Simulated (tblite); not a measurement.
## Geometry relaxation, with input and output: C5H14BN

The run: geometry relaxation of C5H14BN, SMILES CCCBN(C)C. Method and program: GFN2-xTB geometry optimisation, gas phase (tblite 0.8.0).

It belongs to a series of runs on one base structure; here: H on B replaced by nPr.

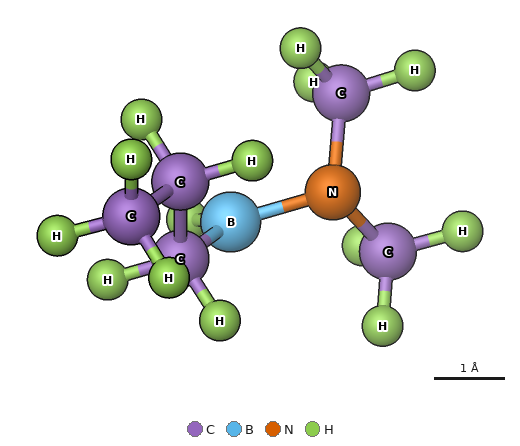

Figure 1. The structure as given in the input (ball-and-stick view, seen at a tilt). Bond lengths as drawn: B–C 1.61 Å, B–H 1.19 Å, B–N 1.52 Å, C–C 1.53 to 1.54 Å, C–H 1.10 to 1.12 Å and C–N 1.47 Å.

Input:
```
{"job": {"kind": "relax", "xc": "GFN2-xTB", "basis": "xTB"}, "charge": 0, "multiplicity": 1}
C      3.224100    -0.076200     0.240800
C      1.737300     0.327900     0.224700
C      0.853400    -0.894400     0.495400
B     -0.695100    -0.469000     0.492400
N     -1.339600     0.114600    -0.753900
C     -2.442700    -0.750200    -1.211300
C     -1.840800     1.469000    -0.475100
H      3.501700    -0.495300     1.232700
H      3.422000    -0.826300    -0.551800
H      3.838700     0.821800     0.056000
H      1.571800     1.090000     1.019800
H      1.495500     0.768900    -0.752500
H      1.088300    -1.340400     1.486500
H      1.003300    -1.654400    -0.303200
H     -1.342500    -0.632200     1.481200
H     -2.057400    -1.764600    -1.438100
H     -2.884700    -0.338600    -2.137200
H     -3.237200    -0.839200    -0.435800
H     -2.280000     1.915500    -1.384100
H     -1.001300     2.131100    -0.148500
H     -2.623600     1.458900     0.329700
```

The first line tells a small driver script what to run in tblite; the rest is the geometry in Å.

Machine: 1 CPU thread, shared host.

Command:
```bash
OMP_NUM_THREADS=1 python <driver script> task.json out
```

What the program printed:
```
step      E/eV     max force
  0    -598.07238    1.072
  1    -598.16281    0.511
  2    -598.22141    0.308
  3    -598.22995    0.190
  4    -598.23741    0.165
  5    -598.24107    0.152
  6    -598.24680    0.143
  7    -598.24914    0.138
  8    -598.25059    0.104
  9    -598.25150    0.083
 10    -598.25246    0.073
 11    -598.25349    0.089
 12    -598.25475    0.106
 13    -598.25619    0.111
 14    -598.25775    0.101
 15    -598.25922    0.083
 16    -598.26044    0.108
 17    -598.26138    0.091
 18    -598.26214    0.076
 19    -598.26278    0.060
 20    -598.26334    0.061
 21    -598.26383    0.070
 22    -598.26430    0.060
 23    -598.26478    0.063
 24    -598.26533    0.066
 25    -598.26606    0.089
 26    -598.26737    0.136
 27    -598.27043    0.221
 28    -598.27611    0.560
 29    -598.28639    0.541
 30    -598.32185    0.810
 31    -598.37934    0.775
 32    -598.37994    0.675
 33    -598.43218    0.474
 34    -598.46350    0.675
 35    -598.52648    0.718
 36    -598.58576    0.678
 37    -598.64186    0.476
 38    -598.66261    0.597
 39    -598.69763    0.524
 40    -598.73732    0.662
 41    -598.81950    0.638
 42    -598.86494    0.630
 43    -598.92273    0.540
 44    -598.98382    0.708
 45    -599.04511    0.808
 46    -599.08410    0.591
 47    -599.11705    0.390
 48    -599.13611    0.508
 49    -599.15674    0.425
 50    -599.17724    0.278
 51    -599.19541    0.263
 52    -599.20473    0.238
 53    -599.21474    0.235
 54    -599.22269    0.248
 55    -599.23034    0.208
 56    -599.23674    0.178
 57    -599.24292    0.223
 58    -599.24849    0.201
 59    -599.25370    0.156
 60    -599.25811    0.159
 61    -599.26210    0.134
 62    -599.26563    0.132
 63    -599.26893    0.101
 64    -599.27122    0.101
 65    -599.27289    0.100
 66    -599.27429    0.074
 67    -599.27558    0.089
 68    -599.27664    0.074
 69    -599.27751    0.062
 70    -599.27835    0.064
 71    -599.27933    0.066
 72    -599.28042    0.099
 73    -599.28157    0.082
 74    -599.28289    0.096
 75    -599.28465    0.114
 76    -599.28710    0.129
 77    -599.29032    0.139
 78    -599.29392    0.139
 79    -599.29742    0.116
 80    -599.30046    0.133
 81    -599.30311    0.139
 82    -599.30535    0.131
 83    -599.30732    0.113
 84    -599.30934    0.115
 85    -599.31164    0.141
 86    -599.31395    0.105
 87    -599.31583    0.105
 88    -599.31667    0.180
 89    -599.31808    0.157
 90    -599.31944    0.090
 91    -599.32192    0.085
 92    -599.32423    0.144
 93    -599.32666    0.149
 94    -599.33037    0.143
 95    -599.33532    0.126
 96    -599.34001    0.110
 97    -599.33444    0.427
 98    -599.34219    0.254
 99    -599.34467    0.115
100    -599.34701    0.129
101    -599.34970    0.156
102    -599.35351    0.163
103    -599.35913    0.152
104    -599.36261    0.152
105    -599.36542    0.163
106    -599.36851    0.255
107    -599.37243    0.164
108    -599.37735    0.196
109    -599.38146    0.197
110    -599.38551    0.159
111    -599.39177    0.163
112    -599.39615    0.167
113    -599.40142    0.154
114    -599.39915    0.341
115    -599.40644    0.165
116    -599.40868    0.130
117    -599.41106    0.099
118    -599.41666    0.191
119    -599.41986    0.216
120    -599.42434    0.147
121    -599.42934    0.124
122    -599.43299    0.137
123    -599.43331    0.281
124    -599.43703    0.098
125    -599.43875    0.088
126    -599.44112    0.093
127    -599.44281    0.078
128    -599.44414    0.077
129    -599.44492    0.095
130    -599.44577    0.059
131    -599.44650    0.047
132    -599.44703    0.050
133    -599.44746    0.048
134    -599.44789    0.039
135    -599.44817    0.035
136    -599.44837    0.029
137    -599.44853    0.030
138    -599.44872    0.026
139    -599.44895    0.032
140    -599.44915    0.027
141    -599.44932    0.025
142    -599.44946    0.025
143    -599.44963    0.028
144    -599.44984    0.033
145    -599.45010    0.036
146    -599.45039    0.041
147    -599.45065    0.031
148    -599.45090    0.032
149    -599.45115    0.032
150    -599.45138    0.032
151    -599.45157    0.024
152    -599.45169    0.020
153    -599.45176    0.020
154    -599.45181    0.017
155    -599.45185    0.014
156    -599.45188    0.014
157    -599.45192    0.014
158    -599.45196    0.014
159    -599.45200    0.012
160    -599.45203    0.009
```

Trajectory as extended XYZ (Å, eV, eV/Å), 5 of the 161 frames kept, from step=0 to step=160:
```
21
Properties=species:S:1:pos:R:3:forces:R:3 step=0 energy=-598.07238
C     3.2241   -0.0762    0.2408    0.0510   0.1060   0.0470
C     1.7373    0.3279    0.2247    0.5880  -0.0280   0.3010
C     0.8534   -0.8944    0.4954   -1.0620  -0.1180   0.0800
B    -0.6951   -0.4690    0.4924    0.0060   0.0410  -0.6100
N    -1.3396    0.1146   -0.7539   -0.2080  -0.1810   0.7830
C    -2.4427   -0.7502   -1.2113    0.2060  -0.0200   0.0410
C    -1.8408    1.4690   -0.4751    0.1560   0.1240   0.2590
H     3.5017   -0.4953    1.2327   -0.1620   0.2180  -0.7410
H     3.4220   -0.8263   -0.5518   -0.0460   0.4610   0.5660
H     3.8387    0.8218    0.0560   -0.1350  -0.5010   0.0590
H     1.5718    1.0900    1.0198    0.0260  -0.4020  -0.5240
H     1.4955    0.7689   -0.7525   -0.0420  -0.1310   0.3330
H     1.0883   -1.3404    1.4865    0.1970   0.1750  -0.7250
H     1.0033   -1.6544   -0.3032    0.1400   0.4350   0.5460
H    -1.3425   -0.6322    1.4812    0.0180   0.1210  -0.2980
H    -2.0574   -1.7646   -1.4381   -0.1310   0.5930   0.1840
H    -2.8847   -0.3386   -2.1372    0.2190  -0.0780   0.4260
H    -3.2372   -0.8392   -0.4358    0.2010  -0.0150  -0.3690
H    -2.2800    1.9155   -1.3841    0.1600  -0.3080   0.2780
H    -1.0013    2.1311   -0.1485   -0.5980  -0.6250  -0.2000
H    -2.6236    1.4589    0.3297    0.4170   0.1330  -0.4370
21
Properties=species:S:1:pos:R:3:forces:R:3 step=40 energy=-598.73732
C     3.1080    0.0069    0.0931    0.0450   0.0010  -0.0160
C     1.6546    0.4129    0.2619   -0.1790  -0.0380  -0.0150
C     0.7950   -0.7544    0.7258   -0.1240   0.0340   0.0750
B    -0.7754   -0.7368    0.5125    0.1970   0.3230  -0.1800
N    -1.5549    0.0806   -0.3200    0.1610  -0.2840   0.2540
C    -2.5208   -0.7093   -1.0728    0.0460   0.0500   0.0470
C    -1.6269    1.5205   -0.4522    0.2210  -0.1970   0.0330
H     3.4955   -0.4044    1.0211    0.0960   0.0680   0.0500
H     3.2170   -0.7507   -0.6774   -0.0540  -0.0730  -0.0650
H     3.6931    0.8701   -0.2022    0.2150   0.0690   0.0470
H     1.5892    1.2282    0.9791   -0.0040   0.1140   0.1380
H     1.2744    0.7808   -0.6876   -0.0380   0.0550  -0.1700
H     1.1300   -1.0778    1.7152   -0.1480   0.0820   0.0140
H     0.9991   -1.6140    0.0721    0.2820   0.0200  -0.0090
H    -1.3147   -1.7384    0.7497    0.0500  -0.5200   0.4060
H    -2.1454   -1.7289   -1.1275   -0.1030   0.0300  -0.1170
H    -2.5784   -0.3533   -2.0913   -0.2300   0.3230  -0.2650
H    -3.5054   -0.7646   -0.6124   -0.2500   0.3340   0.0000
H    -1.6149    1.8323   -1.4988   -0.0460  -0.0430  -0.0850
H    -0.7954    2.0073    0.0591    0.0900  -0.2700  -0.0580
H    -2.5324    1.9102    0.0203   -0.2270  -0.0790  -0.0840
21
Properties=species:S:1:pos:R:3:forces:R:3 step=80 energy=-599.30046
C     3.1103    0.1083    0.1255    0.0010   0.0170  -0.0030
C     1.6239    0.4519    0.1501   -0.0060  -0.0420   0.0130
C     0.8058   -0.7175    0.7258    0.0140  -0.1060   0.0790
B    -0.6148   -1.0638    0.0853   -0.0220   0.0310  -0.0290
N    -1.5475   -0.1534   -0.3739   -0.0580  -0.0230  -0.0200
C    -2.7735   -0.5632   -1.0235   -0.0520  -0.0510   0.0020
C    -1.4529    1.2870   -0.3232    0.0460   0.0130   0.0060
H     3.4477   -0.2244    1.1057    0.0030   0.0420  -0.0120
H     3.2818   -0.6948   -0.5897    0.0610   0.0030   0.0510
H     3.7077    0.9669   -0.1745    0.0100   0.0200  -0.0010
H     1.4626    1.3488    0.7555    0.0910  -0.0050  -0.0800
H     1.3150    0.6728   -0.8744   -0.0460  -0.0010   0.0480
H     0.7063   -0.5713    1.8096   -0.0270  -0.0190  -0.1270
H     1.4161   -1.6200    0.6211   -0.0170   0.0300   0.0230
H    -0.9049   -2.2001   -0.0234    0.0210   0.0010   0.0300
H    -2.8282   -1.6476   -1.0622   -0.0230   0.0060   0.0190
H    -2.8194   -0.1813   -2.0490    0.0190   0.0500   0.0230
H    -3.6455   -0.1835   -0.4776    0.0370  -0.0140  -0.0340
H    -1.2566    1.6963   -1.3184   -0.0430   0.0440  -0.0620
H    -0.6513    1.5936    0.3366    0.0090  -0.0110   0.0670
H    -2.3915    1.7121    0.0423   -0.0190   0.0130   0.0090
21
Properties=species:S:1:pos:R:3:forces:R:3 step=120 energy=-599.42434
C     3.1348    0.2633    0.3747    0.0060   0.0260   0.0800
C     1.8278    0.0369   -0.3799    0.0640  -0.0360   0.0440
C     0.8179   -0.7336    0.4832    0.0030   0.0670   0.0510
B    -0.5689   -1.0421   -0.2423    0.1450  -0.0180  -0.0170
N    -1.5993   -0.1271   -0.3326   -0.0910   0.0470  -0.0350
C    -2.8297   -0.4077   -1.0385   -0.0600  -0.0830  -0.0180
C    -1.5952    1.2279    0.1720    0.0120  -0.0610  -0.0240
H     2.9376    0.7330    1.3399    0.0550   0.0430  -0.1010
H     3.6317   -0.6894    0.5682   -0.0140   0.1250  -0.0650
H     3.8018    0.9066   -0.2020   -0.0060  -0.1050   0.1010
H     1.4168    1.0007   -0.6911   -0.0590  -0.0370   0.0650
H     2.0511   -0.5310   -1.2839   -0.0980  -0.0370  -0.0720
H     0.6700   -0.1677    1.4076    0.0060   0.0150   0.0060
H     1.2971   -1.6701    0.7772   -0.0080  -0.0120   0.0120
H    -0.7233   -2.0979   -0.7339   -0.0750  -0.0010  -0.0340
H    -2.8983   -1.4738   -1.2458   -0.0130   0.0760  -0.0540
H    -2.8785    0.1454   -1.9833    0.0290  -0.0140   0.0110
H    -3.6927   -0.1093   -0.4351   -0.0030  -0.0410   0.0180
H    -1.5471    1.9470   -0.6524    0.0090   0.0080   0.0090
H    -0.7501    1.3856    0.8302    0.1180   0.0190   0.0050
H    -2.5127    1.4202    0.7357   -0.0200   0.0180   0.0160
21
Properties=species:S:1:pos:R:3:forces:R:3 step=160 energy=-599.45203
C     3.1072    0.2922    0.3651    0.0020  -0.0010  -0.0010
C     1.7931    0.0008   -0.3516   -0.0030   0.0040  -0.0040
C     0.7998   -0.7502    0.5463    0.0010   0.0010   0.0040
B    -0.5667   -1.0648   -0.2163    0.0010   0.0000   0.0000
N    -1.5757   -0.1306   -0.3581    0.0020   0.0000  -0.0090
C    -2.8034   -0.3913   -1.0761   -0.0040   0.0000   0.0020
C    -1.5559    1.2194    0.1578    0.0000  -0.0040   0.0020
H     2.9352    0.9144    1.2419    0.0000  -0.0040   0.0000
H     3.5758   -0.6340    0.6921    0.0010   0.0050  -0.0020
H     3.7992    0.8134   -0.2938    0.0030   0.0000   0.0000
H     1.3489    0.9418   -0.6852    0.0040  -0.0020  -0.0010
H     1.9927   -0.5988   -1.2427    0.0020  -0.0010   0.0050
H     0.6472   -0.1606    1.4543   -0.0010  -0.0010  -0.0030
H     1.2786   -1.6788    0.8651    0.0000  -0.0020   0.0030
H    -0.7307   -2.1179   -0.7121   -0.0020   0.0020  -0.0010
H    -2.8041   -1.4092   -1.4552   -0.0030   0.0040  -0.0030
H    -2.9100    0.3001   -1.9185    0.0010  -0.0010  -0.0060
H    -3.6692   -0.2581   -0.4189    0.0010  -0.0040   0.0040
H    -1.5996    1.9446   -0.6620   -0.0010  -0.0080   0.0040
H    -0.6504    1.3933    0.7288    0.0010   0.0070   0.0030
H    -2.4210    1.3911    0.8069   -0.0040   0.0070   0.0020
```

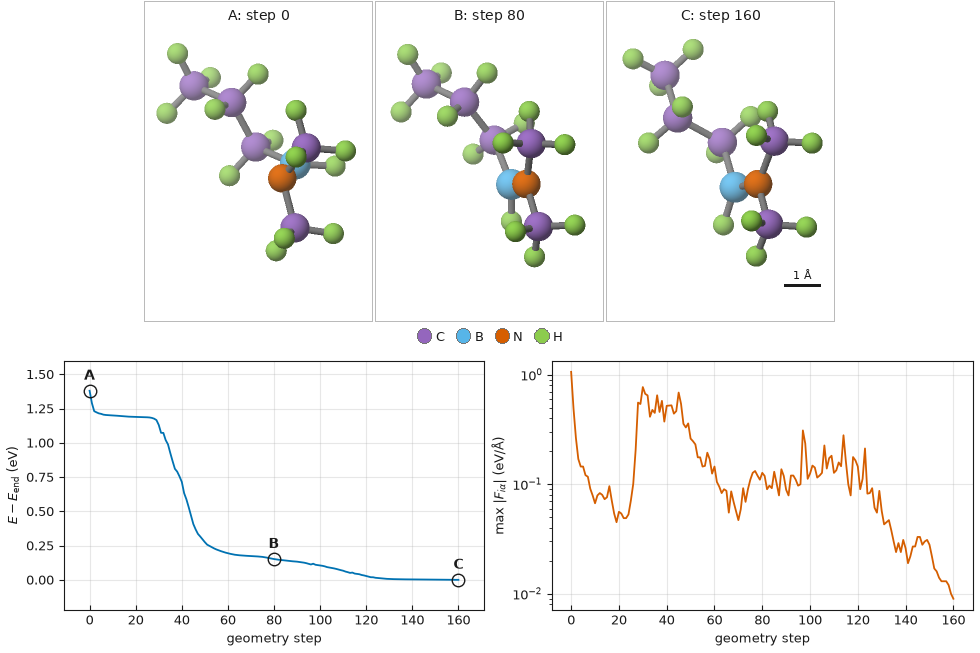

Figure 2. Frames of the relaxation (ball-and-stick view, seen at a tilt) above the curves, on which the letters mark them (steps are counted from 0).

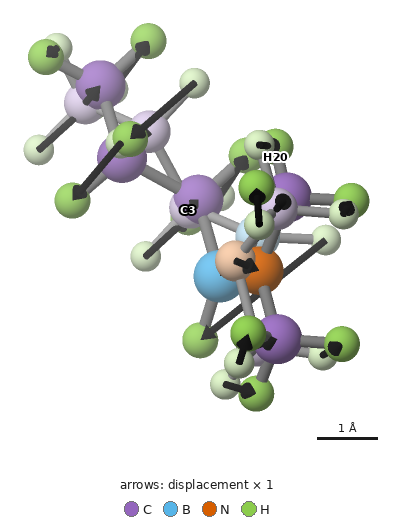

Figure 3. Start (faint) and end (solid) with the displacements as black arrows, at true length (ball-and-stick view, seen at a tilt). The two geometries are laid on each other by the best rigid fit. H15 moves most after the best rigid fit: 2.68 Å. Largest moves by element: H 2.68 Å, B 0.92 Å, C 0.67 Å, N 0.50 Å. Among the contacts that change: B4–N5 1.520 → 1.382 Å, C7–H20 1.118 → 1.085 Å, N5–C6 1.474 → 1.446 Å, C7–H21 1.123 → 1.095 Å. Among the angles that change: B4–N5–C7 110.0° → 125.8°, B4–N5–C6 110.3° → 123.3°, B4–C3–H13 108.2° → 112.6°. The energy falls by 1.380 eV in 160 geometry steps. The largest force component goes from 1.1 to 0.009 eV/Å. (Atoms are counted from 1 in the order of the input.)

Results in brief:

| quantity | value |
| --- | --- |
| outcome | converged |
| total energy | −599.4520 eV |
| wall time | 0.89 s |
| peak memory | 0.18 GiB |

Hardware used: one thread of Arm Neoverse V2. The machine was shared with other jobs.
